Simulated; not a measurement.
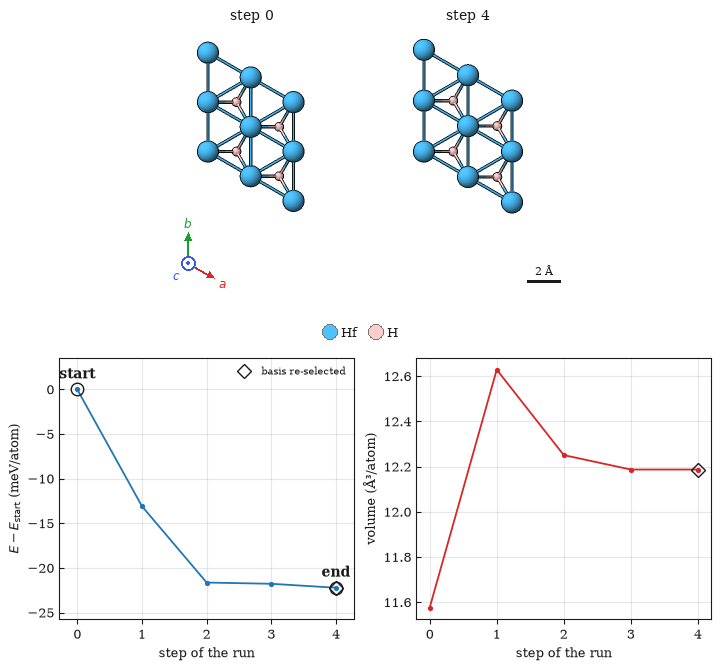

First and last geometry of a relaxation of a crystal of HfH (built on the tungsten carbide_187 type) (coarse preliminary run), with the history of the run. The picture is a ball-and-stick view of the cell of the calculation, repeated 2 × 2 × 1 with one cell outlined, seen along the c axis.

Case: tungsten carbide type (P-6m2, No. 187).

All numbers below come from DFT PBE, scalar-relativistic, plane waves, PAW. Settings: plane-wave cutoff 420 eV; k-point mesh 6 × 6 × 6; occupations gaussian; smearing width 0.1 eV; no spin polarisation; cell and atoms relaxed; force threshold 0.04 eV/Å; at most 70 steps.

Did the run converge, and what did it change?

It converged. No atom moves by more than 0.005 Å relative to the cell. The volume changes by +5.3 %, with a = b 3.015 → 3.104 Å (+3.0 %), c 2.941 → 2.921 Å (−0.7 %). Among the contacts that change: Hf–Hf 3.015 → 3.104 Å, H–Hf 2.279 → 2.312 Å, Hf–Hf 2.941 → 2.921 Å. Among the angles between lasting bonds that change: Hf–H–Hf 80.4° → 78.3°. The space group stays P-6m2 (No. 187). Over 3 accepted moves (4 points after the start) the energy falls by 22.2 meV per atom. All forces vanish by symmetry, so only the cell relaxes. Pressure: 6.83 GPa at the start and 0.12 GPa at the end. The SCF was repeated once at an unchanged geometry on a basis and grid sized afresh for the cell, which shifted the energy by 0.4 meV per atom at most.

Cost: the PBE cell relaxation behind this (2 atoms in its input) took 6.1 s of wall time on one thread of Arm Neoverse V2, with a peak memory of 0.29 GiB. The command was `dft run input.yaml --threads 1 --pin off --max-ram 2560MiB --backend cpu --events-out ev --progress --plain --runs-dir out`. The host was shared, so the time is rough. The program was a development build.
